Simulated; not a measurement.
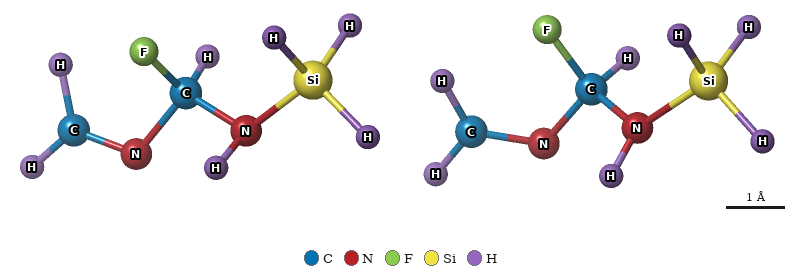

Two geometries of C₂H₇FN₂Si, drawn at one scale. One is the start of a relaxation, the other its converged end. Style: ball-and-stick. Shown at a tilt.

Theory: RKS r2SCAN/def2-SVP. Set-up: no spin polarisation; force threshold 0.015 eV/Å; at most 40 steps.

### Which one is relaxed?

The right one is the relaxed one. The run was meant to prepare an end point of a later path (torsion) calculation, from a guessed geometry; whether the relaxed structure still is that end point isn't judged here. After 18 accepted moves (20 points after the start) the energy has fallen by 66.2 kJ/mol. The largest force component goes from 4.8 to 0.0076 eV/Å. The line search rejected the trial steps at points 7, 19 of the run, counted from 0. The largest move after the best rigid fit is that of an H atom, 0.72 Å. Largest moves by element: H 0.72 Å, F 0.58 Å, N 0.36 Å, C 0.17 Å, Si 0.12 Å. Some distances before and after: C–H 1.039 → 1.107 Å, C–N 1.465 → 1.410 Å, N–Si 1.698 → 1.749 Å, C–H 1.154 → 1.104 Å. Bond angles that change, for instance: Si–N–H 109.8° → 119.5°, C–N–H 104.4° → 112.7°, F–C–N 103.9° → 110.8°. Among other motions, groups turn about C–N by about 45°.

The r2SCAN/def2-SVP relaxation behind this (13 atoms in its input) took 1.7 min (wall time) on 2 threads of Arm Neoverse V1, with a peak memory of 0.19 GiB. Command: `dft run input.yaml --threads 2 --pin off --max-ram 3072MiB --backend cpu --events-out ev --progress --plain --runs-dir out`. The host was shared, so the time is rough. The program was a development build.
